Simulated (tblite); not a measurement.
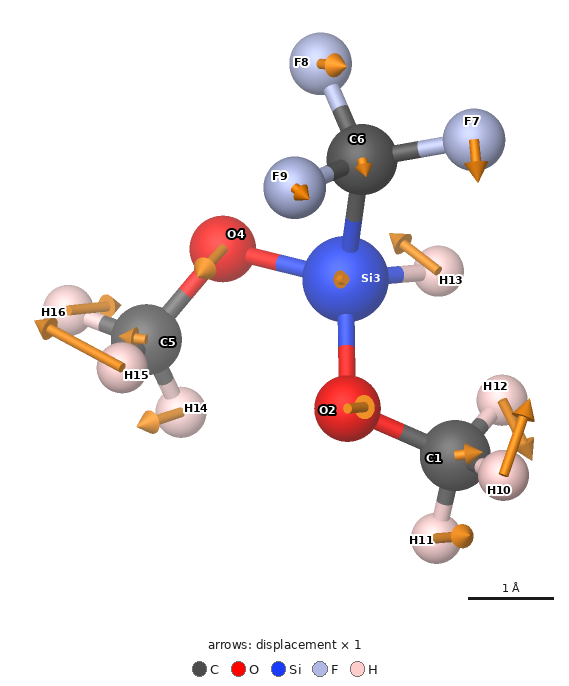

A relaxation of C3H7F3O2Si. The starting structure is drawn; orange arrows show the displacements, at their true length. The two geometries are superimposed by the best rigid fit.

A ball-and-stick model, seen at a tilt.

All numbers below come from tblite, GFN2-xTB geometry optimisation, gas phase. 

Atoms of which element are displaced furthest, and by how much?

Hydrogen: up to 1.38 Å, against 0.80 Å for oxygen.

What happened in the run?

After 198 geometry steps the energy has fallen by 1.432 eV. H15 moves most after the best rigid fit: 1.38 Å. Largest moves by element: H 1.38 Å, O 0.80 Å, F 0.52 Å, C 0.35 Å, Si 0.23 Å. Some distances before and after: Si3–O4 1.714 → 1.597 Å, Si3–C6 1.867 → 1.942 Å, O2–Si3 1.682 → 1.610 Å, C6–F9 1.386 → 1.344 Å. Among the angles between lasting bonds that change: C1–O2–Si3 106.1° → 132.9°, Si3–O4–C5 112.9° → 131.1°, Si3–C6–F9 105.6° → 114.6°. Among other motions, groups turn about O4–C5 by about 115°, C1–O2 by about 70°, Si3–O4 by about 55°.

Run time: the GFN2-xTB geometry optimisation behind this (16 atoms in its input) needed 1.5 s (wall time) on one thread of Arm Neoverse V1, with a peak memory of 0.18 GiB. The host was shared, so the time is rough.
